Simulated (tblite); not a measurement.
## Geometry relaxation of C$_{6}$H$_{15}$AlBN (part 1 of 4)

System: C$_{6}$H$_{15}$AlBN.
Method: GFN2-xTB geometry optimisation, gas phase (tblite 0.8.0).

It belongs to a series of runs on one base structure; here: H on B replaced by cPent.

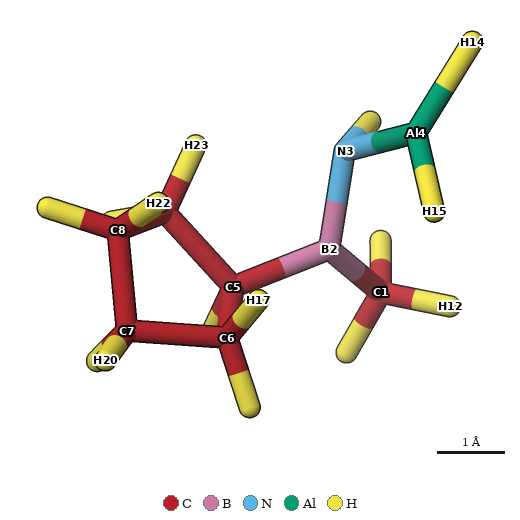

*The input geometry (stick view, seen at a tilt; atoms are numbered from 1 in the order of the input). Sticks mark near contacts.*

Bond lengths as drawn: Al–H 1.61 to 1.62 Å, Al–N 1.91 Å, B–C 1.57 to 1.61 Å, B–N 1.52 Å, C–C 1.51 to 1.53 Å, C–H 1.09 to 1.13 Å and H–N 1.02 Å.

**Input file**
```
{"job": {"kind": "relax", "xc": "GFN2-xTB", "basis": "xTB"}, "charge": 0, "multiplicity": 1}
C      1.715800    -2.160800     0.015900
B      1.076100    -0.697200    -0.149300
N      1.825600     0.321400    -0.988900
Al     2.658900     1.674800     0.063900
C     -0.495800    -0.636600    -0.185700
C     -1.092500     0.060700     1.023600
C     -2.441400     0.431600     0.423200
C     -1.958000     1.209300    -0.781700
C     -0.996600     0.176800    -1.376100
H      2.143500    -2.409400    -0.972500
H      0.950700    -2.917500     0.269400
H      2.517200    -2.109400     0.764100
H      2.480800    -0.178800    -1.591600
H      3.960200     2.366900    -0.574700
H      2.261500     1.912900     1.613700
H     -0.932900    -1.640500    -0.225900
H     -0.577000     1.021100     1.236000
H     -1.188400    -0.607200     1.893300
H     -2.887800    -0.525800     0.107700
H     -3.063700     1.015900     1.112200
H     -2.770500     1.479800    -1.479100
H     -1.371900     2.051300    -0.411700
H     -0.180100     0.670500    -1.930100
H     -1.645400    -0.490100    -2.014600
```

The first line tells a small driver script what to run in tblite; the rest is the geometry in Å.

Run on 1 CPU thread, shared host.

Command:
```bash
OMP_NUM_THREADS=1 python <driver script> task.json out
```

**What the program printed**
```
step      E/eV     max force
  0    -700.12558    2.502
  1    -700.42323    1.595
  2    -700.69514    0.947
  3    -700.78386    0.743
  4    -700.87525    0.563
  5    -700.90960    0.474
  6    -700.95236    0.459
  7    -700.98470    0.532
  8    -701.01679    0.413
  9    -701.04407    0.428
 10    -701.07537    0.499
 11    -701.10706    0.524
 12    -701.13477    0.414
 13    -701.15650    0.283
 14    -701.17563    0.289
 15    -701.19268    0.349
 16    -701.20893    0.352
 17    -701.22735    0.311
 18    -701.25069    0.352
 19    -701.28167    0.427
 20    -701.31662    0.422
 21    -701.34466    0.326
 22    -701.36595    0.348
 23    -701.38528    0.480
 24    -701.39856    0.641
 25    -701.41554    0.267
 26    -701.43094    0.252
 27    -701.44348    0.205
 28    -701.45348    0.219
 29    -701.46541    0.221
 30    -701.47850    0.242
 31    -701.49064    0.245
 32    -701.49932    0.229
 33    -701.50704    0.197
 34    -701.51638    0.209
 35    -701.52675    0.271
 36    -701.53577    0.216
 37    -701.54404    0.234
 38    -701.55427    0.241
 39    -701.56760    0.274
 40    -701.58221    0.394
 41    -701.59358    0.368
 42    -701.60663    0.254
 43    -701.61941    0.234
 44    -701.63177    0.340
 45    -701.64566    0.339
 46    -701.65797    0.314
 47    -701.66989    0.299
 48    -701.68291    0.277
 49    -701.69572    0.338
 50    -701.70598    0.249
 51    -701.71415    0.229
 52    -701.72064    0.159
 53    -701.72484    0.135
 54    -701.72829    0.105
 55    -701.73232    0.167
 56    -701.73776    0.251
 57    -701.74449    0.240
 58    -701.75162    0.185
 59    -701.75817    0.130
 60    -701.76182    0.125
 61    -701.76641    0.147
 62    -701.77168    0.183
 63    -701.77735    0.194
 64    -701.78332    0.187
 65    -701.78990    0.165
 66    -701.79698    0.158
 67    -701.80349    0.149
 68    -701.80881    0.146
 69    -701.81395    0.158
 70    -701.81955    0.154
 71    -701.82484    0.122
 72    -701.82895    0.134
 73    -701.83158    0.131
 74    -701.83442    0.111
 75    -701.83706    0.110
 76    -701.83929    0.073
 77    -701.84057    0.069
 78    -701.84203    0.072
 79    -701.84330    0.086
 80    -701.84453    0.079
 81    -701.84557    0.060
 82    -701.84634    0.053
 83    -701.84685    0.048
 84    -701.84723    0.036
 85    -701.84756    0.041
 86    -701.84788    0.037
 87    -701.84821    0.042
 88    -701.84860    0.047
 89    -701.84908    0.043
 90    -701.84968    0.050
 91    -701.85041    0.054
 92    -701.85127    0.062
 93    -701.85222    0.062
 94    -701.85314    0.061
 95    -701.85395    0.061
 96    -701.85485    0.058
 97    -701.85617    0.085
 98    -701.85812    0.107
 99    -701.86051    0.109
100    -701.86252    0.094
101    -701.86390    0.074
102    -701.86489    0.071
103    -701.86587    0.076
104    -701.86694    0.071
105    -701.86771    0.059
106    -701.86838    0.060
107    -701.86910    0.057
108    -701.86980    0.061
109    -701.87044    0.055
110    -701.87087    0.040
111    -701.87121    0.036
112    -701.87151    0.036
113    -701.87186    0.046
114    -701.87224    0.050
115    -701.87264    0.036
116    -701.87296    0.028
117    -701.87319    0.031
118    -701.87337    0.029
119    -701.87356    0.031
120    -701.87375    0.030
121    -701.87390    0.029
122    -701.87401    0.018
123    -701.87411    0.019
124    -701.87421    0.024
125    -701.87431    0.023
126    -701.87438    0.015
127    -701.87443    0.013
128    -701.87449    0.013
129    -701.87456    0.013
130    -701.87462    0.016
131    -701.87468    0.017
132    -701.87475    0.018
133    -701.87485    0.020
134    -701.87498    0.022
135    -701.87514    0.031
136    -701.87531    0.033
137    -701.87550    0.030
138    -701.87573    0.027
139    -701.87599    0.037
140    -701.87626    0.042
141    -701.87653    0.035
142    -701.87677    0.038
143    -701.87697    0.029
144    -701.87711    0.021
145    -701.87720    0.021
146    -701.87726    0.027
147    -701.87734    0.017
148    -701.87741    0.015
149    -701.87746    0.013
150    -701.87751    0.014
151    -701.87756    0.014
152    -701.87761    0.015
153    -701.87766    0.016
154    -701.87772    0.015
155    -701.87779    0.016
156    -701.87789    0.018
157    -701.87801    0.024
158    -701.87815    0.026
159    -701.87832    0.029
160    -701.87851    0.032
161    -701.87874    0.036
162    -701.87902    0.032
163    -701.87923    0.062
164    -701.87963    0.041
165    -701.87997    0.033
166    -701.88044    0.040
167    -701.88062    0.033
168    -701.88090    0.034
169    -701.88102    0.025
170    -701.88111    0.020
171    -701.88119    0.019
172    -701.88127    0.017
173    -701.88132    0.014
174    -701.88137    0.012
175    -701.88141    0.010
176    -701.88143    0.008
```

**Trajectory as extended XYZ (Å, eV, eV/Å), 34 of the 177 frames kept, from step=0 to step=176**
```
24
Properties=species:S:1:pos:R:3:forces:R:3 step=0 energy=-700.12558
C     1.7158   -2.1608    0.0159   -0.0530   0.5290  -0.1540
B     1.0761   -0.6972   -0.1493    0.7700  -0.1920  -2.3540
N     1.8256    0.3214   -0.9889    0.2770  -0.0720   2.4860
Al    2.6589    1.6748    0.0639   -0.2850  -0.9700  -0.7410
C    -0.4958   -0.6366   -0.1857    0.8610   0.0840   0.4200
C    -1.0925    0.0607    1.0236   -0.7020   0.2430   0.4290
C    -2.4414    0.4316    0.4232   -0.2520   0.1400   0.7070
C    -1.9580    1.2093   -0.7817   -0.3510  -0.3470  -0.2560
C    -0.9966    0.1768   -1.3761   -1.0990  -0.0340  -1.1310
H     2.1435   -2.4094   -0.9725   -0.0110  -0.2080   0.6580
H     0.9507   -2.9175    0.2694    0.7340   0.3460   0.0310
H     2.5172   -2.1094    0.7641   -0.1950  -0.4910  -0.2860
H     2.4808   -0.1788   -1.5916    0.1130   0.2410   0.2230
H     3.9602    2.3669   -0.5747   -0.5680  -0.0990   0.3730
H     2.2615    1.9129    1.6137    0.1730   0.0830  -0.6720
H    -0.9329   -1.6405   -0.2259    0.1570   0.0490   0.0260
H    -0.5770    1.0211    1.2360    0.1080  -0.7850   0.3240
H    -1.1884   -0.6072    1.8933    0.2900   0.4520  -0.1610
H    -2.8878   -0.5258    0.1077   -0.4600   0.6470   0.2150
H    -3.0637    1.0159    1.1122   -0.1310  -0.2800  -0.2380
H    -2.7705    1.4798   -1.4791    0.5150   0.2020   0.3320
H    -1.3719    2.0513   -0.4117   -0.3840   0.3490  -0.3580
H    -0.1801    0.6705   -1.9301   -0.5530  -0.4920   0.0060
H    -1.6454   -0.4901   -2.0146    1.0460   0.6060   0.1200
24
Properties=species:S:1:pos:R:3:forces:R:3 step=5 energy=-700.90960
C     1.7305   -2.1458   -0.0111    0.0830  -0.3400  -0.1500
B     1.0765   -0.7523   -0.3040    0.2620   0.1190   0.3050
N     1.9037    0.2971   -0.8323   -0.1970  -0.0470   0.0190
Al    2.6676    1.6375    0.0526   -0.0010   0.0140   0.0890
C    -0.4791   -0.6170   -0.1899   -0.0060  -0.0850   0.0340
C    -1.1085    0.0602    1.0317   -0.0620   0.0610   0.1150
C    -2.4604    0.4523    0.4532   -0.0470   0.0510   0.1380
C    -1.9842    1.2014   -0.7771   -0.1070   0.0290  -0.1530
C    -1.0339    0.1788   -1.3854   -0.1980  -0.0060  -0.4240
H     2.1802   -2.4704   -0.9407    0.2670  -0.3680  -0.1350
H     1.0076   -2.8918    0.2831   -0.1240  -0.2470   0.0690
H     2.5114   -2.1459    0.7427    0.0930   0.1680  -0.0090
H     2.4997   -0.1184   -1.5381    0.4400   0.0420  -0.0020
H     3.8817    2.3509   -0.5369    0.0850   0.1620  -0.1000
H     2.2812    1.9217    1.5088   -0.0650   0.1550   0.0860
H    -0.8990   -1.6215   -0.2188   -0.1440  -0.1980  -0.0400
H    -0.5498    0.9610    1.2924    0.0960   0.0090   0.0950
H    -1.1613   -0.5823    1.9067    0.0030  -0.1200  -0.0210
H    -2.9684   -0.4628    0.1381   -0.2040   0.1330   0.1050
H    -3.1081    1.0166    1.1175    0.0280   0.1360   0.0830
H    -2.7601    1.5132   -1.4673   -0.2140  -0.0140  -0.0560
H    -1.4256    2.0818   -0.4633   -0.0170   0.1520  -0.0220
H    -0.2330    0.6393   -1.9577   -0.0050   0.1600  -0.0550
H    -1.5806   -0.4837   -2.0632    0.0320   0.0350   0.0290
24
Properties=species:S:1:pos:R:3:forces:R:3 step=11 energy=-701.10706
C     1.7653   -2.2398   -0.0672   -0.0120   0.0370  -0.0090
B     1.1134   -0.8122   -0.3172   -0.3560   0.0140  -0.2830
N     1.9336    0.2613   -0.7954   -0.0170  -0.0400   0.0520
Al    2.6684    1.6427    0.0635   -0.0140   0.4250   0.3060
C    -0.4810   -0.6262   -0.2030   -0.1300   0.0230  -0.1940
C    -1.1204    0.0578    1.0307    0.2060  -0.1260  -0.1200
C    -2.4771    0.5055    0.4799    0.0910  -0.0590   0.0440
C    -2.0336    1.2077   -0.7987    0.0410  -0.0430   0.0490
C    -1.0616    0.1880   -1.4113    0.0600  -0.0420   0.0690
H     2.2770   -2.6602   -0.9328   -0.0890   0.0530  -0.0230
H     1.0461   -2.9724    0.2871    0.0420  -0.0700  -0.0200
H     2.5275   -2.1241    0.7000    0.0720  -0.0910   0.1020
H     2.6661   -0.0578   -1.4310    0.1380  -0.2060   0.1280
H     3.8728    2.4131   -0.5633   -0.1780  -0.0970   0.0330
H     2.2553    2.0127    1.5245    0.0640   0.0250  -0.2250
H    -0.9283   -1.6322   -0.2387    0.0400   0.1610  -0.0490
H    -0.5211    0.9195    1.3407   -0.0480   0.0720  -0.1130
H    -1.1660   -0.6187    1.8835   -0.1650  -0.0640  -0.0570
H    -3.0759   -0.3679    0.2145    0.0320  -0.0860   0.0300
H    -3.0853    1.1045    1.1574    0.2410   0.2100   0.0280
H    -2.8456    1.5018   -1.4660   -0.0030  -0.1980   0.0210
H    -1.4880    2.1144   -0.5273    0.0100   0.0220  -0.0310
H    -0.2782    0.6884   -1.9844    0.0000   0.0010   0.1210
H    -1.5751   -0.4861   -2.1044   -0.0270   0.0770   0.1420
24
Properties=species:S:1:pos:R:3:forces:R:3 step=16 energy=-701.20893
C     1.7722   -2.2723   -0.0899   -0.0300   0.0480  -0.0160
B     1.0979   -0.8391   -0.3899    0.1540  -0.0740   0.2890
N     1.9621    0.2486   -0.7573    0.0380  -0.0730   0.0550
Al    2.6313    1.6998    0.0888   -0.0920  -0.2360  -0.2450
C    -0.4901   -0.6302   -0.2450    0.0790  -0.0710   0.0790
C    -1.1000    0.0375    1.0093   -0.0440   0.0160  -0.0190
C    -2.4574    0.5232    0.5012    0.0280   0.0890  -0.0620
C    -2.0506    1.2013   -0.7982   -0.0060   0.0170  -0.0410
C    -1.0736    0.2014   -1.4174    0.0620  -0.0180   0.0150
H     2.2924   -2.7283   -0.9346   -0.0660   0.1920  -0.0510
H     1.0794   -3.0289    0.2789   -0.0460   0.1570  -0.0290
H     2.5339   -2.1348    0.6855   -0.1140  -0.0150  -0.1030
H     2.7714   -0.0881   -1.2955   -0.0720  -0.0510   0.2620
H     3.8265    2.4307   -0.5734   -0.0970   0.0220  -0.0090
H     2.2469    2.0894    1.5154   -0.0830   0.1410   0.1140
H    -0.9553   -1.6200   -0.2760   -0.0170  -0.0800  -0.0980
H    -0.5150    0.9081    1.3239    0.1230  -0.1360   0.0030
H    -1.2061   -0.6580    1.8418    0.1740   0.0300  -0.0090
H    -3.1067   -0.3303    0.2776    0.0490   0.1070   0.1230
H    -2.9758    1.2008    1.1815    0.0710  -0.0860   0.0520
H    -2.8895    1.4265   -1.4550   -0.0230   0.0100  -0.0020
H    -1.5222    2.1311   -0.5700   -0.0920   0.0070  -0.0210
H    -0.2899    0.7204   -1.9646    0.0330  -0.0080  -0.0930
H    -1.5937   -0.4691   -2.0959   -0.0280   0.0110  -0.1950
24
Properties=species:S:1:pos:R:3:forces:R:3 step=21 energy=-701.34466
C     1.7645   -2.3079   -0.1326   -0.0460  -0.0570   0.1530
B     1.1007   -0.8912   -0.3723   -0.2390   0.1320  -0.1420
N     2.0090    0.1704   -0.6359   -0.1550   0.0990   0.0490
Al    2.5160    1.7309    0.0819    0.0250   0.1520   0.2870
C    -0.4941   -0.6687   -0.3091   -0.1310   0.0780  -0.1380
C    -1.0563   -0.0015    0.9649    0.1120  -0.0320   0.0080
C    -2.3982    0.5826    0.5357    0.1020  -0.0580   0.1070
C    -2.0771    1.1928   -0.8223   -0.0060  -0.0760   0.0690
C    -1.0741    0.2108   -1.4550   -0.0540   0.0550  -0.0360
H     2.2802   -2.7182   -0.9992   -0.1210   0.0020  -0.0090
H     1.0782   -3.0474    0.2543   -0.1660  -0.2510  -0.1250
H     2.5160   -2.1701    0.6376    0.2640  -0.0830   0.1100
H     2.9225   -0.1979   -0.9206   -0.0470  -0.0560   0.0590
H     3.6678    2.4598   -0.5999    0.1180   0.1290  -0.2610
H     2.1931    2.2839    1.4872   -0.2130  -0.0260  -0.0430
H    -0.9917   -1.6439   -0.3906    0.0800   0.0260   0.0780
H    -0.4123    0.8202    1.2962    0.1770  -0.0720  -0.0620
H    -1.1736   -0.7117    1.7810    0.1300  -0.0280   0.0550
H    -3.1408   -0.2140    0.4484    0.0120   0.0660  -0.0460
H    -2.7513    1.3217    1.2536   -0.1300  -0.0050  -0.0180
H    -2.9666    1.3041   -1.4435    0.0470   0.1130   0.0210
H    -1.6276    2.1781   -0.6615    0.0070  -0.1120  -0.1470
H    -0.2880    0.7556   -1.9813   -0.0100  -0.0570  -0.0020
H    -1.6079   -0.4184   -2.1757    0.2450   0.0610   0.0340
24
Properties=species:S:1:pos:R:3:forces:R:3 step=27 energy=-701.44348
C     1.7360   -2.3272   -0.1135   -0.0370   0.0030  -0.1250
B     1.0814   -0.8982   -0.3685   -0.1140  -0.0320   0.1240
N     2.0072    0.1676   -0.5420   -0.0980  -0.1050   0.1460
Al    2.4819    1.7739    0.1071   -0.0360   0.1080   0.0240
C    -0.5077   -0.6827   -0.3571    0.0170  -0.0030   0.0100
C    -1.0054   -0.0236    0.9491    0.0260   0.0090  -0.1120
C    -2.3473    0.6053    0.5706    0.0660   0.0320  -0.0970
C    -2.0877    1.1821   -0.8246    0.0880  -0.0310  -0.0250
C    -1.0757    0.2253   -1.4820    0.1110  -0.1260   0.0890
H     2.2102   -2.6757   -1.0297    0.0080  -0.1130  -0.0420
H     1.0414   -3.1012    0.2053    0.0700   0.0540   0.0370
H     2.5360   -2.2367    0.6251   -0.1330  -0.1550  -0.0020
H     2.9258   -0.2595   -0.6951    0.0540   0.1340  -0.0170
H     3.5909    2.4990   -0.6807   -0.0220   0.0520  -0.0390
H     2.0824    2.3806    1.4746   -0.0790  -0.0220  -0.0950
H    -1.0028   -1.6601   -0.4349   -0.0050   0.1190   0.0190
H    -0.2929    0.7562    1.2523   -0.0740  -0.0040  -0.0410
H    -1.0977   -0.7461    1.7626    0.0430   0.0680  -0.0700
H    -3.1325   -0.1547    0.5226    0.1290  -0.0200  -0.0020
H    -2.6646    1.3685    1.2834    0.0270  -0.0180  -0.0410
H    -2.9955    1.2663   -1.4235   -0.0230  -0.0100   0.0890
H    -1.6593    2.1826   -0.7380    0.0460  -0.0210   0.0420
H    -0.2724    0.7717   -1.9848   -0.0700   0.0520   0.1150
H    -1.5631   -0.3935   -2.2374    0.0070   0.0300   0.0130
```

Timing: the GFN2-xTB geometry optimisation behind this (24 atoms in its input) needed 1.5 s on one thread of Arm Neoverse V2, with a peak memory of 0.24 GiB. The machine was shared, so the time is rough.
